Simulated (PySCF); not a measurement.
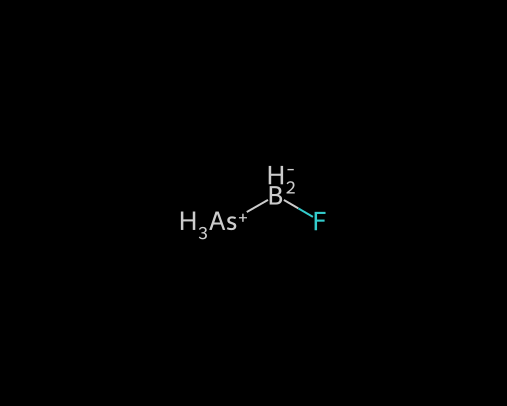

Figure made from data computed with PySCF.

### Write the SMILES.

F[BH2-][AsH3+]

### Give the formula, hydrogens included.

AsBFH5.

The PBE0-D3(BJ)/def2-SVP geometry optimisation behind this (8 atoms in its input) needed 26 s of wall time on one thread of Arm Neoverse V1, with a peak memory of 0.36 GiB. The host was shared with other jobs.
